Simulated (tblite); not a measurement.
```xyz
3
charge 0, multiplicity 3
F    -1.6712    0.1876   -0.0063
Ni    0.0039    0.1035   -0.0042
F     1.6788    0.0168   -0.0021
```

Work out the structure from the coordinates.

It has 3 atoms: 1 nickel and 2 fluorine (NiF2). As SMILES it reads `[F][Ni][F]`. This geometry has D∞h symmetry. It is an open-shell species. All atoms lie on one line. Coordination: 1 Ni linear.

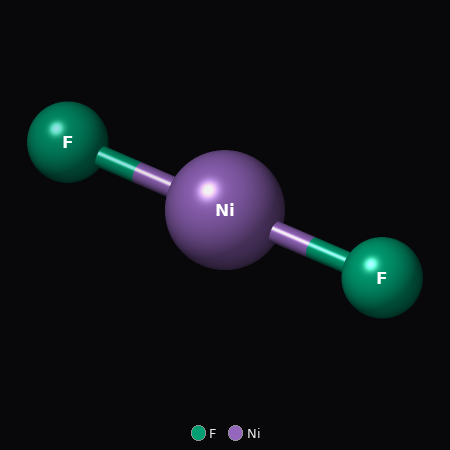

The spin state was imposed, and no run here compares it with a lower spin, which may lie lower.

The picture comes from a calculation with tblite.

Time and hardware: the GFN2-xTB harmonic vibrations run behind this (3 atoms in its input) needed 0.03 s of wall time on one thread of Arm Neoverse V1, with a peak memory of 0.18 GiB. The host was shared with other jobs.
